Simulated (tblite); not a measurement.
Run report: C3H9AlF (charge −1), geometry relaxation (part 1 of 4)

System: C3H9AlF, charge −1, SMILES [CH3][Al-]([CH3])([CH3])[F].
Method: GFN2-xTB geometry optimisation, gas phase (tblite 0.8.0).

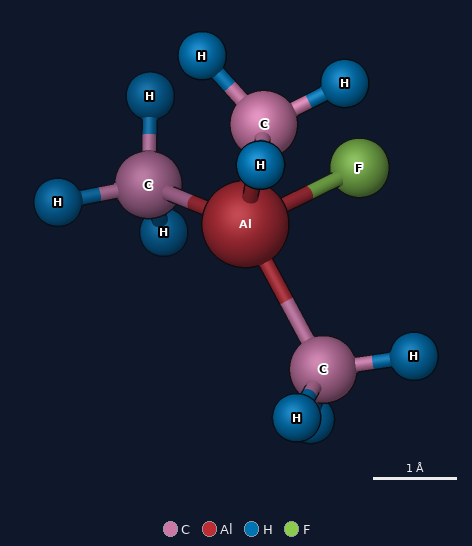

*The starting structure (ball-and-stick view, seen at a tilt). Sticks mark near contacts.*

## Results in brief

```json
{"quantity": "outcome", "value": "converged"}
{"quantity": "total energy", "value": "−464.7633 eV"}
{"quantity": "hardware", "value": "1 CPU thread, shared host"}
{"quantity": "wall time", "value": "0.94 s"}
{"quantity": "peak memory", "value": "0.42 GiB"}
```

## Input file
```
{"job": {"kind": "relax", "xc": "GFN2-xTB", "basis": "xTB"}, "charge": -1, "multiplicity": 1}
C     -1.359900     1.361100     0.209300
Al    -0.006700    -0.013500     0.052300
C      1.904900     0.497600     0.249200
C     -0.512900    -1.878800    -0.238500
H     -1.402300     1.971900    -0.696900
H     -1.185300     2.071800     1.029200
H     -2.391000     0.968400     0.344900
H      2.162600     1.293800    -0.485500
H      2.603200    -0.336500     0.113600
H      2.072500     0.948700     1.243100
H      0.299300    -2.515500    -0.631600
H     -1.387800    -1.994200    -0.891000
H     -0.824600    -2.354200     0.756000
F      0.196500     0.072300    -1.790800
```

The first line tells a small driver script what to run in tblite; the rest is the geometry in Å.

Launched with:
```bash
OMP_NUM_THREADS=1 python <driver script> task.json out
```

## The program's output
```
step      E/eV     max force
  0    -463.56959    4.198
  1    -463.94741    3.290
  2    -464.25347    2.109
  3    -464.35240    1.414
  4    -464.47409    0.921
  5    -464.54746    0.706
  6    -464.57134    0.519
  7    -464.58474    0.231
  8    -464.59133    0.284
  9    -464.60163    0.368
 10    -464.61424    0.487
 11    -464.62676    0.454
 12    -464.63801    0.356
 13    -464.65160    0.419
 14    -464.66524    0.397
 15    -464.67576    0.363
 16    -464.68209    0.206
 17    -464.68682    0.282
 18    -464.69250    0.344
 19    -464.69982    0.270
 20    -464.70819    0.224
 21    -464.71749    0.242
 22    -464.72868    0.373
 23    -464.73956    0.386
 24    -464.74620    0.236
 25    -464.74871    0.080
 26    -464.74952    0.090
 27    -464.75024    0.054
 28    -464.75056    0.039
 29    -464.75075    0.035
 30    -464.75091    0.032
 31    -464.75117    0.032
 32    -464.75145    0.034
 33    -464.75168    0.029
 34    -464.75181    0.023
 35    -464.75189    0.023
 36    -464.75195    0.022
 37    -464.75200    0.018
 38    -464.75204    0.014
 39    -464.75210    0.019
 40    -464.75219    0.028
 41    -464.75233    0.038
 42    -464.75254    0.056
 43    -464.75282    0.065
 44    -464.75314    0.049
 45    -464.75339    0.028
 46    -464.75352    0.019
 47    -464.75359    0.028
 48    -464.75365    0.026
 49    -464.75373    0.017
 50    -464.75384    0.019
 51    -464.75394    0.026
 52    -464.75406    0.039
 53    -464.75422    0.042
 54    -464.75447    0.045
 55    -464.75472    0.037
 56    -464.75489    0.024
 57    -464.75497    0.023
 58    -464.75504    0.021
 59    -464.75513    0.023
 60    -464.75524    0.025
 61    -464.75536    0.029
 62    -464.75548    0.035
 63    -464.75562    0.036
 64    -464.75581    0.030
 65    -464.75597    0.027
 66    -464.75609    0.023
 67    -464.75614    0.016
 68    -464.75617    0.014
 69    -464.75620    0.014
 70    -464.75627    0.024
 71    -464.75638    0.043
 72    -464.75662    0.068
 73    -464.75711    0.093
 74    -464.75798    0.106
 75    -464.75905    0.082
 76    -464.76001    0.045
 77    -464.74609    0.496
 78    -464.76026    0.037
 79    -464.76037    0.026
 80    -464.76065    0.046
 81    -464.76082    0.059
 82    -464.76115    0.061
 83    -464.76158    0.050
 84    -464.76201    0.063
 85    -464.76233    0.057
 86    -464.76261    0.032
 87    -464.76276    0.027
 88    -464.76281    0.026
 89    -464.76289    0.016
 90    -464.76291    0.019
 91    -464.76294    0.018
 92    -464.76299    0.019
 93    -464.76306    0.025
 94    -464.76317    0.026
 95    -464.76326    0.016
 96    -464.76329    0.009
```

## Trajectory as extended XYZ (Å, eV, eV/Å), 58 of the 97 frames kept, from step=0 to step=96
```
14
Properties=species:S:1:pos:R:3:forces:R:3 step=0 energy=-463.56959
C    -1.3599    1.3611    0.2093   -1.3470   0.8440   0.8960
Al   -0.0067   -0.0135    0.0523    1.1360  -0.0190  -4.0410
C     1.9049    0.4976    0.2492    0.3830   0.6380   0.8810
C    -0.5129   -1.8788   -0.2385   -0.6580  -1.7500   1.9520
H    -1.4023    1.9719   -0.6969    0.1670  -0.2040   0.0320
H    -1.1853    2.0718    1.0292   -0.2310   0.1480   0.0800
H    -2.3910    0.9684    0.3449    0.2870   0.2230   0.0410
H     2.1626    1.2938   -0.4855   -0.2170  -0.6180   0.4090
H     2.6032   -0.3365    0.1136    0.0050   0.2610   0.0920
H     2.0725    0.9487    1.2431    0.5770  -0.0560  -0.0480
H     0.2993   -2.5155   -0.6316   -0.3530   0.2930   0.1200
H    -1.3878   -1.9942   -0.8910    0.2820   0.0860   0.0850
H    -0.8246   -2.3542    0.7560    0.1550  -0.1490  -0.9080
F     0.1965    0.0723   -1.7908   -0.1860   0.3050   0.4090
14
Properties=species:S:1:pos:R:3:forces:R:3 step=2 energy=-464.25347
C    -1.4018    1.3900    0.2413    0.7020  -0.3150  -0.2710
Al    0.0368   -0.0091   -0.1547   -0.3760   0.0360   0.3740
C     1.9220    0.5179    0.2873   -0.2480  -0.3190   0.0040
C    -0.5391   -1.9450   -0.1657    0.4190   0.9840  -1.1630
H    -1.3964    1.9631   -0.6931   -0.1400   0.1090   0.1100
H    -1.1985    2.0871    1.0419   -0.1940   0.3060   0.3270
H    -2.3916    0.9771    0.3503   -0.5000   0.0200   0.1840
H     2.1549    1.2678   -0.4672    0.1770   0.1340  -0.0020
H     2.6039   -0.3206    0.1202    0.1840   0.1090   0.1530
H     2.1065    0.9511    1.2522    0.4720   0.2140   0.5530
H     0.2817   -2.5049   -0.6235   -0.0790  -0.2230   0.1550
H    -1.3719   -1.9916   -0.8823    0.0460  -0.1400   0.2260
H    -0.8254   -2.3788    0.7341   -0.5630  -1.2060   1.4370
F     0.1873    0.0884   -1.7777    0.0980   0.2900  -2.0870
14
Properties=species:S:1:pos:R:3:forces:R:3 step=3 energy=-464.35240
C    -1.3960    1.3876    0.2394    0.3890  -0.2320  -0.0770
Al    0.0337   -0.0091   -0.1499   -0.2160   0.1320  -0.3260
C     1.9193    0.5153    0.2879   -0.1380  -0.1420   0.1270
C    -0.5349   -1.9356   -0.1768    0.0650   0.3410   0.0430
H    -1.3978    1.9643   -0.6920   -0.1180   0.1040   0.0920
H    -1.2006    2.0899    1.0449   -0.1910   0.1980   0.2050
H    -2.3959    0.9775    0.3522   -0.2610   0.0880   0.1460
H     2.1566    1.2689   -0.4670    0.1320   0.0540   0.0690
H     2.6060   -0.3196    0.1218    0.1640   0.0980   0.1470
H     2.1115    0.9531    1.2575    0.4070   0.1210   0.3520
H     0.2808   -2.5071   -0.6219   -0.0190  -0.2310   0.0880
H    -1.3715   -1.9930   -0.8801   -0.0310  -0.1310   0.1120
H    -0.8311   -2.3911    0.7485   -0.2240  -0.6510   0.4140
F     0.1885    0.0917   -1.8011    0.0410   0.2520  -1.3910
14
Properties=species:S:1:pos:R:3:forces:R:3 step=5 energy=-464.54746
C    -1.3846    1.3823    0.2473   -0.2250   0.0720   0.0760
Al    0.0329    0.0018   -0.2413    0.0050   0.1130  -0.1520
C     1.9138    0.5135    0.3137    0.0840   0.1200   0.0540
C    -0.5359   -1.9312   -0.1547   -0.1520  -0.3740   0.5790
H    -1.4066    1.9707   -0.6817   -0.1310   0.1280   0.1310
H    -1.2221    2.1088    1.0636   -0.0590  -0.2350  -0.1930
H    -2.4135    0.9899    0.3664    0.3000   0.1430   0.0340
H     2.1655    1.2635   -0.4525    0.0950   0.0330   0.1980
H     2.6211   -0.3058    0.1377    0.0550   0.0170   0.1450
H     2.1583    0.9626    1.2881    0.0090  -0.1240  -0.1720
H     0.2702   -2.5220   -0.6090   -0.0570  -0.1170   0.1450
H    -1.3682   -2.0040   -0.8653   -0.0860  -0.1250   0.1200
H    -0.8520   -2.4578    0.7805    0.1890   0.2390  -0.6090
F     0.1893    0.1207   -1.9295   -0.0280   0.1090  -0.3540
14
Properties=species:S:1:pos:R:3:forces:R:3 step=7 energy=-464.58474
C    -1.3880    1.3838    0.2501   -0.0180   0.0320  -0.1130
Al    0.0330    0.0094   -0.2808    0.0310  -0.0120  -0.0630
C     1.9159    0.5162    0.3229    0.0320  -0.0020  -0.0870
C    -0.5402   -1.9414   -0.1341    0.0220   0.0120  -0.1050
H    -1.4164    1.9796   -0.6720   -0.1430   0.1770   0.0400
H    -1.2312    2.1054    1.0631    0.0600  -0.1430  -0.0440
H    -2.4089    0.9991    0.3733    0.0600  -0.0150   0.0280
H     2.1739    1.2645   -0.4385    0.1310   0.1170   0.0980
H     2.6283   -0.3000    0.1504    0.0220  -0.0250   0.0940
H     2.1745    0.9608    1.2924   -0.0990  -0.0790  -0.0750
H     0.2629   -2.5322   -0.5962   -0.0210  -0.1000   0.1290
H    -1.3698   -2.0139   -0.8522   -0.0750  -0.1120   0.1290
H    -0.8533   -2.4742    0.7729    0.0560   0.1020  -0.1000
F     0.1877    0.1357   -1.9881   -0.0580   0.0490   0.0670
14
Properties=species:S:1:pos:R:3:forces:R:3 step=8 energy=-464.59133
C    -1.3892    1.3848    0.2478    0.0630  -0.0060  -0.1430
Al    0.0333    0.0104   -0.2857    0.0270  -0.0220  -0.0760
C     1.9171    0.5167    0.3218    0.0020  -0.0380  -0.1000
C    -0.5405   -1.9432   -0.1328    0.0700   0.1290  -0.2430
H    -1.4214    1.9852   -0.6694   -0.1430   0.1880  -0.0040
H    -1.2310    2.1007    1.0612    0.0900  -0.0810   0.0320
H    -2.4059    1.0003    0.3749   -0.0390  -0.0620   0.0250
H     2.1783    1.2677   -0.4340    0.1410   0.1210   0.0540
H     2.6298   -0.2999    0.1545    0.0260  -0.0310   0.0630
H     2.1739    0.9582    1.2905   -0.1040  -0.0480   0.0030
H     0.2614   -2.5362   -0.5912    0.0060  -0.1050   0.0850
H    -1.3720   -2.0182   -0.8472   -0.0770  -0.1040   0.0860
H    -0.8515   -2.4727    0.7677   -0.0040   0.0180   0.1130
F     0.1862    0.1389   -1.9947   -0.0580   0.0420   0.1030
14
Properties=species:S:1:pos:R:3:forces:R:3 step=10 energy=-464.61424
C    -1.3897    1.3872    0.2302    0.1160  -0.0300  -0.1100
Al    0.0361    0.0131   -0.3045    0.0010   0.0110  -0.0850
C     1.9214    0.5164    0.3109   -0.0090  -0.0440  -0.0430
C    -0.5377   -1.9418   -0.1406    0.0570   0.1240  -0.2130
H    -1.4490    2.0185   -0.6621   -0.1200   0.1420  -0.0690
H    -1.2222    2.0782    1.0571    0.1640   0.0300   0.1630
H    -2.3976    0.9991    0.3810   -0.1620  -0.1420  -0.0190
H     2.2040    1.2867   -0.4158    0.1470   0.0260  -0.0510
H     2.6369   -0.3025    0.1717    0.0270  -0.0140  -0.0680
H     2.1618    0.9459    1.2844   -0.1420   0.0140   0.1960
H     0.2585   -2.5578   -0.5707    0.0560  -0.0740  -0.1060
H    -1.3866   -2.0399   -0.8273   -0.0330  -0.0560  -0.1050
H    -0.8442   -2.4622    0.7570   -0.0700  -0.0170   0.4820
F     0.1769    0.1520   -2.0080   -0.0330   0.0310   0.0280
14
Properties=species:S:1:pos:R:3:forces:R:3 step=12 energy=-464.63801
C    -1.3882    1.3912    0.2044   -0.0800   0.0830   0.0590
Al    0.0405    0.0176   -0.3348   -0.0310   0.0360   0.0020
C     1.9277    0.5160    0.2970    0.0540   0.0630   0.0860
C    -0.5340   -1.9402   -0.1543   -0.0770  -0.2000   0.1560
H    -1.4909    2.0677   -0.6560   -0.0650  -0.0180   0.0410
H    -1.2004    2.0501    1.0602    0.1520  -0.0330   0.0390
H    -2.3937    0.9895    0.3863    0.0210  -0.0770  -0.0930
H     2.2452    1.3095   -0.3956    0.0980  -0.1430  -0.0410
H     2.6474   -0.3061    0.1877    0.0000   0.0440  -0.1510
H     2.1361    0.9303    1.2882   -0.1960  -0.0150   0.1560
H     0.2574   -2.5883   -0.5532   -0.0320   0.0370  -0.1910
H    -1.4054   -2.0704   -0.8105    0.1090  -0.0110  -0.1680
H    -0.8367   -2.4447    0.7685    0.0360   0.2120   0.2840
F     0.1634    0.1705   -2.0246    0.0110   0.0240  -0.1800
14
Properties=species:S:1:pos:R:3:forces:R:3 step=13 energy=-464.65160
C    -1.3889    1.3956    0.1917   -0.1580   0.1090   0.1360
Al    0.0422    0.0211   -0.3535   -0.0390   0.0210   0.0370
C     1.9326    0.5172    0.2921    0.0490   0.0950   0.1250
C    -0.5338   -1.9442   -0.1588   -0.1070  -0.2670   0.3050
H    -1.5159    2.0943   -0.6517   -0.0240  -0.1000   0.1260
H    -1.1839    2.0346    1.0641    0.0960  -0.0840  -0.0750
H    -2.3922    0.9816    0.3867    0.1430  -0.0080  -0.1090
H     2.2709    1.3178   -0.3859    0.0560  -0.1890   0.0050
H     2.6533   -0.3066    0.1919   -0.0210   0.0700  -0.1370
H     2.1168    0.9217    1.2960   -0.1930  -0.0490   0.0480
H     0.2559   -2.6040   -0.5495   -0.1000   0.0850  -0.1500
H    -1.4123   -2.0874   -0.8063    0.1660  -0.0040  -0.1150
H    -0.8324   -2.4305    0.7859    0.1030   0.3090   0.0390
F     0.1562    0.1817   -2.0394    0.0290   0.0130  -0.2350
14
Properties=species:S:1:pos:R:3:forces:R:3 step=15 energy=-464.67576
C    -1.3939    1.4054    0.1797   -0.0510  -0.0230   0.0990
Al    0.0420    0.0269   -0.3821   -0.0190  -0.0140  -0.0360
C     1.9402    0.5219    0.2915   -0.0700   0.0090   0.0370
C    -0.5369   -1.9579   -0.1546   -0.0160  -0.0100   0.1930
H    -1.5527    2.1264   -0.6390    0.0320  -0.1070   0.1530
H    -1.1547    2.0108    1.0686   -0.0180  -0.0790  -0.1250
H    -2.3864    0.9685    0.3815    0.1580   0.0510  -0.0370
H     2.3110    1.3190   -0.3726   -0.0130  -0.0990   0.0790
H     2.6603   -0.3029    0.1898   -0.0530   0.0490  -0.0160
H     2.0792    0.9080    1.3130   -0.1090  -0.0710  -0.1030
H     0.2481   -2.6218   -0.5528   -0.1200   0.0800   0.0270
H    -1.4121   -2.1120   -0.8066    0.1250  -0.0090   0.0570
H    -0.8232   -2.3977    0.8213    0.1230   0.2490  -0.2340
F     0.1477    0.1983   -2.0743    0.0320  -0.0270  -0.0950
14
Properties=species:S:1:pos:R:3:forces:R:3 step=17 energy=-464.68682
C    -1.3956    1.4069    0.1755    0.1200  -0.1020  -0.0250
Al    0.0406    0.0292   -0.3989    0.0080  -0.0050  -0.1200
C     1.9390    0.5228    0.2901   -0.1120  -0.0700  -0.0630
C    -0.5368   -1.9597   -0.1491    0.0820   0.2260  -0.1480
H    -1.5712    2.1399   -0.6244    0.0570  -0.0530   0.0580
H    -1.1405    1.9937    1.0652   -0.0130   0.0050   0.0210
H    -2.3766    0.9636    0.3785   -0.0290  -0.0320   0.0430
H     2.3320    1.3173   -0.3603   -0.0500  -0.0010   0.0560
H     2.6611   -0.2993    0.1901   -0.0590  -0.0150   0.0330
H     2.0534    0.8966    1.3158   -0.0680  -0.0370  -0.0390
H     0.2385   -2.6284   -0.5503   -0.0030   0.0350   0.0710
H    -1.4074   -2.1262   -0.8012    0.0130   0.0190   0.0800
H    -0.8125   -2.3688    0.8288    0.0280   0.0780   0.0280
F     0.1445    0.2054   -2.0961    0.0260  -0.0470   0.0020
14
Properties=species:S:1:pos:R:3:forces:R:3 step=19 energy=-464.69982
C    -1.3899    1.4020    0.1633    0.1030  -0.0790  -0.0200
Al    0.0409    0.0329   -0.4345    0.0360   0.0470  -0.1100
C     1.9298    0.5189    0.2792   -0.0400  -0.0650  -0.0550
C    -0.5300   -1.9451   -0.1543    0.0670   0.1630  -0.2050
H    -1.5990    2.1631   -0.5983    0.1010  -0.0350  -0.0560
H    -1.1174    1.9628    1.0611    0.0240   0.0400   0.1280
H    -2.3621    0.9522    0.3791   -0.1100  -0.1060   0.0760
H     2.3633    1.3201   -0.3342   -0.1110   0.0560   0.0000
H     2.6584   -0.2979    0.1969   -0.0660  -0.1020   0.0340
H     2.0049    0.8733    1.3137   -0.0650  -0.0120   0.0280
H     0.2263   -2.6401   -0.5367    0.1620   0.0170   0.0390
H    -1.4053   -2.1494   -0.7833   -0.1160   0.0900   0.0130
H    -0.7913   -2.3134    0.8376   -0.0190   0.0320   0.2060
F     0.1400    0.2136   -2.1261    0.0330  -0.0430  -0.0780
14
Properties=species:S:1:pos:R:3:forces:R:3 step=20 energy=-464.70819
C    -1.3836    1.3955    0.1575    0.0130  -0.0350   0.0300
Al    0.0420    0.0362   -0.4605    0.0480   0.0730  -0.0700
C     1.9208    0.5144    0.2715    0.0260  -0.0330  -0.0200
C    -0.5238   -1.9302   -0.1605    0.0100  -0.0040  -0.1000
H    -1.6109    2.1726   -0.5811    0.1160  -0.0260  -0.1170
H    -1.1027    1.9443    1.0606    0.0390   0.0190   0.1440
H    -2.3542    0.9424    0.3810   -0.0740  -0.1160   0.0730
H     2.3776    1.3206   -0.3171   -0.1370   0.0810  -0.0300
H     2.6529   -0.2994    0.2011   -0.0680  -0.1470   0.0320
H     1.9703    0.8573    1.3115   -0.0670  -0.0120   0.0390
H     0.2218   -2.6441   -0.5274    0.2200   0.0320   0.0280
H    -1.4045   -2.1600   -0.7715   -0.1590   0.1280  -0.0090
H    -0.7765   -2.2727    0.8460   -0.0040   0.0670   0.1490
F     0.1393    0.2159   -2.1477    0.0360  -0.0290  -0.1490
```

Hardware used: one thread of Arm Neoverse V1. The machine was shared with other jobs.
